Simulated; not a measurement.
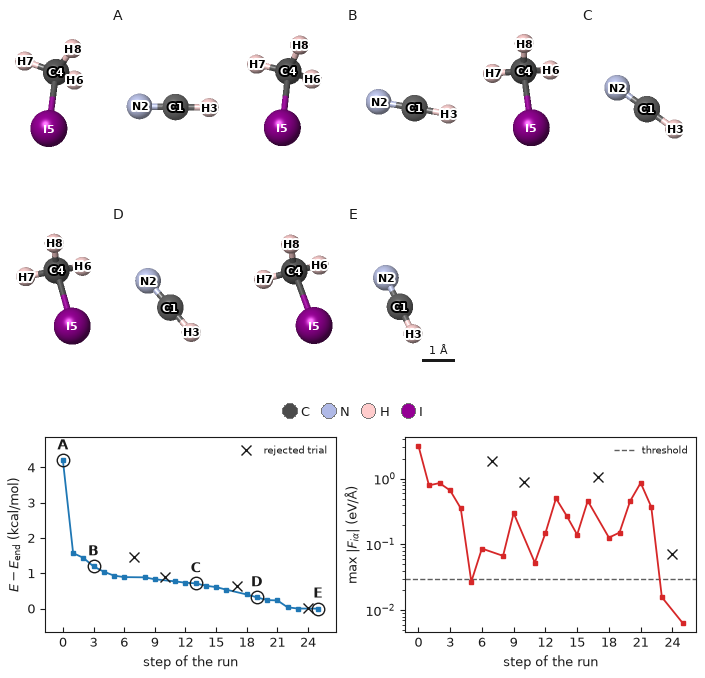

Frames of a relaxation of C₂H₄IN (coarse preliminary run), marked on the history of the run. A ball-and-stick model, seen at a tilt.

The calculation used RKS PBE-D4/def2-SVP.

Input file:
```yaml
crystal:
  periodic: [false, false, false]
  atoms:
    - {symbol: C, position_ang: [0.008100, 0.007400, -2.600600]}
    - {symbol: N, position_ang: [-0.333200, -0.303500, -1.560800]}
    - {symbol: H, position_ang: [0.325100, 0.296100, -3.568800]}
    - {symbol: C, position_ang: [-0.153700, 0.163600, 1.522900]}
    - {symbol: I, position_ang: [1.305600, -1.390600, 1.743500]}
    - {symbol: H, position_ang: [-0.738600, -0.045000, 0.636200]}
    - {symbol: H, position_ang: [-0.782300, 0.165500, 2.404200]}
    - {symbol: H, position_ang: [0.369000, 1.106500, 1.423500]}
basis:
  gaussian: {orbitals: def2-SVP}
hamiltonian: {xc: pbe, dispersion: d4}
relax: {f_tol: 0.03, max_steps: 250}
```

Run as
```bash
dft run in.yaml --threads 4 --pin off --events-out ev --progress --plain --max-ram 9574MiB
```

### Describe the path.

The largest move after the best rigid fit is that of H3, 1.42 Å. Largest moves by element: H 1.42 Å, N 1.09 Å, I 0.95 Å, C 0.34 Å. Some distances before and after: C1–N2 1.138 → 1.168 Å, C1–H3 1.059 → 1.087 Å, C4–I5 2.143 → 2.166 Å, C4–H6 1.083 → 1.105 Å. Over 21 accepted moves (25 points after the start) the energy falls by 4.20 kcal/mol. Largest force component: 3.2 eV/Å at the start, 0.0063 eV/Å at the end. The line search rejected the trial steps at points 7, 10, 17, 24 of the run, counted from 0. The forces were under the threshold at step 5 (counted from 0), but the run went on from there. The run took 11 s on 4 threads of Intel Xeon 6975P-C, with other jobs on the host. From step 0 to 3: N2 moves most (0.38 Å), energy −3.00 kcal/mol. From step 3 to 13: H3 moves most (0.54 Å), energy −0.48 kcal/mol. From step 13 to 19: H3 moves most (0.50 Å), energy −0.40 kcal/mol. From step 19 to 25: H3 moves most (0.45 Å), energy −0.32 kcal/mol.

| step | E − E(0), kcal/mol | largest force component, eV/Å | note |
| --- | --- | --- | --- |
| 0 | 0.00 | 3.1834 |  |
| 1 | -2.63 | 0.7929 |  |
| 2 | -2.76 | 0.8579 |  |
| 3 | -3.00 | 0.6630 |  |
| 4 | -3.15 | 0.3559 |  |
| 5 | -3.26 | 0.0272 |  |
| 6 | -3.31 | 0.0866 |  |
| 7 | -2.74 | 1.8303 | rejected |
| 8 | -3.31 | 0.0671 |  |
| 9 | -3.37 | 0.2993 |  |
| 10 | -3.30 | 0.9063 | rejected |
| 11 | -3.43 | 0.0530 |  |
| 12 | -3.47 | 0.1486 |  |
| 13 | -3.48 | 0.5026 |  |
| 14 | -3.55 | 0.2743 |  |
| 15 | -3.59 | 0.1409 |  |
| 16 | -3.66 | 0.4603 |  |
| 17 | -3.55 | 1.0586 | rejected |
| 18 | -3.80 | 0.1271 |  |
| 19 | -3.88 | 0.1517 |  |
| 20 | -3.96 | 0.4555 |  |
| 21 | -3.97 | 0.8638 |  |
| 22 | -4.16 | 0.3730 |  |
| 23 | -4.20 | 0.0158 |  |
| 24 | -4.20 | 0.0710 | rejected |
| 25 | -4.20 | 0.0063 |  |

Limits of the set-up: the start holds two separate molecules, 2.2 Å apart at their closest, whose relative position is a soft coordinate.
